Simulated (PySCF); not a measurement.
Run report: CuNBr, frequency calculation

CuNBr, multiplicity 2, computed with UKS-based PBE0, Cu def2-TZVP, N def2-TZVP, Br def2-TZVP; non-relativistic Hamiltonian; density fitting (PySCF 2.14.0).

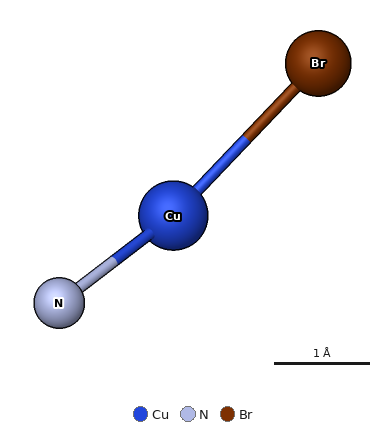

Fig. 1: The input geometry (ball-and-stick view, seen at an oblique angle). Sticks mark near contacts.

Input file:
```python
from pyscf import gto, scf, dft
mol = gto.M(atom='''
Cu    -0.908866     0.000000    -0.390617
N     -2.654664     0.000000    -0.043492
Br     1.190982     0.000000     0.315020''',
    basis={'Cu': 'def2-TZVP', 'N': 'def2-TZVP', 'Br': 'def2-TZVP'},
    charge=0, spin=1)
mf = dft.UKS(mol, xc='PBE0')
mf.grids.atom_grid = (75, 302)
aux = {'Cu': 'def2-universal-JKFIT', 'N': 'def2-universal-JKFIT', 'Br': 'def2-universal-JKFIT'}
mf = mf.density_fit(auxbasis=aux)
mf.conv_tol = 1e-09
mf.diis_space = 10
mf.max_cycle = 60
mf.verbose = 4
mf.kernel()
```

The script is an equivalent of the set-up of the self-consistent field. The run itself was carried out by a driver, which started from the orbitals of the step before it where there was one and computed the further properties.

Machine: 4 threads of Arm Neoverse V2, 24 GiB of memory available, shared host.

Launched with:
```bash
OMP_NUM_THREADS=4 python axn.py task.json out
```

Output:
```
init E= -4268.74293064863
  alpha nocc = 36  HOMO = -0.299782222001978  LUMO = -0.12613214004835
  beta  nocc = 35  HOMO = -0.306195380861792  LUMO = -0.134462130521705
  HOMO = -0.299782222002  LUMO = -0.134462130522  gap/eV = 4.49859
cycle= 1 E= -4268.74293064865  delta_E= -1.64e-11  |g|= 5.41e-06  |ddm|= 2.69e-06
  alpha nocc = 36  HOMO = -0.299781835362564  LUMO = -0.126132404749336
  beta  nocc = 35  HOMO = -0.306195109167626  LUMO = -0.134462370922125
  HOMO = -0.299781835363  LUMO = -0.134462370922  gap/eV = 4.49857
Extra cycle  E= -4268.74293064857  delta_E= 8.19e-11  |g|= 2.15e-05  |ddm|= 8.62e-06
converged SCF energy = -4268.74293064857  <S^2> = 1.6521156  2S+1 = 2.7583442
```

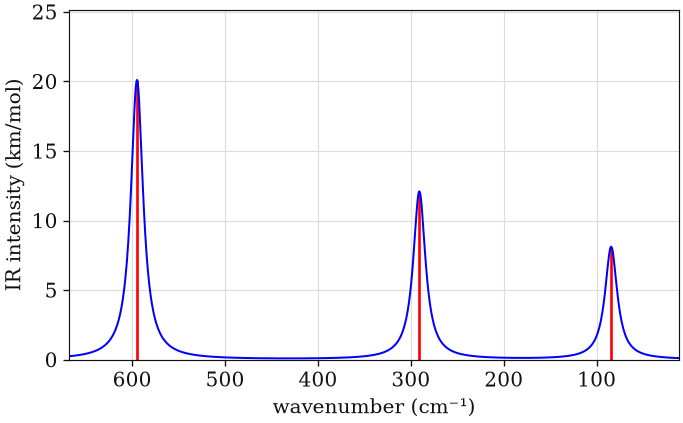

Fig. 2: Harmonic infrared spectrum, unscaled: sticks (degenerate modes added up, dark ones marked on the axis) with a Lorentzian envelope of 16 cm⁻¹ full width, scaled to the tallest stick. 3 modes from 84 to 595 cm⁻¹, none imaginary. The strongest line is at 595 cm⁻¹ (20 km/mol). All modes, in cm⁻¹ (km/mol): 84 (8.1), 291 (12.1), 595 (20).

Results in brief:

```csv
quantity,value
outcome,converged
total energy,−4268.742931 hartree
⟨S²⟩,1.652
zero-point energy,0.002210 hartree
dipole moment,1.79 D
"wavenumbers, lowest and highest",84 and 595 cm⁻¹
wall time,80 s (CPU time 4.2 min)
peak memory,1.1 GiB
```

Remarks:

Checks after the run noted: spin contamination. ⟨S²⟩ is 1.65 against 0.75 for a pure state: the solution is spin-contaminated.
